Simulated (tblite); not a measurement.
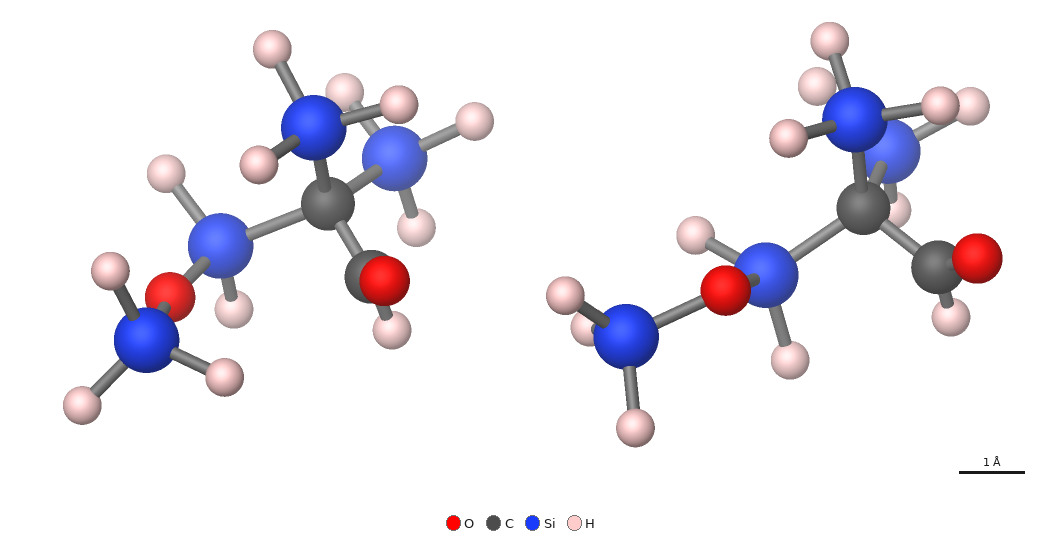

Two geometries of C2H12O2Si4, drawn at one scale. One is the start of a relaxation, the other its converged end. The picture is a ball-and-stick view, seen from a free direction.

Method: GFN2-xTB geometry optimisation, gas phase in tblite 0.8.0. 

Q: Which one is relaxed?

A: The left one is the relaxed one. The largest move after the best rigid fit is that of an H atom, 1.92 Å. By element the largest moves are H 1.92 Å, O 1.30 Å, Si 0.94 Å, C 0.75 Å. Near-neighbour distances that change, for instance: Si–Si 2.853 → 3.197 Å, O–Si 2.871 → 2.636 Å, O–Si 1.727 → 1.610 Å, O–Si 1.703 → 1.629 Å. Bond angles that change, for instance: Si–O–Si 112.6° → 161.4°, Si–C–Si 104.7° → 115.1°, C–C–Si 110.2° → 101.9°. Among other motions, groups turn about O–Si by about 170°, O–Si by about 145°, C–Si by about 35°. After 195 geometry steps the energy has fallen by 1.050 eV. Cost: 3.7 s on 1 thread of Intel(R) Xeon(R) Processor @ 2.70GHz, with other jobs on the host.
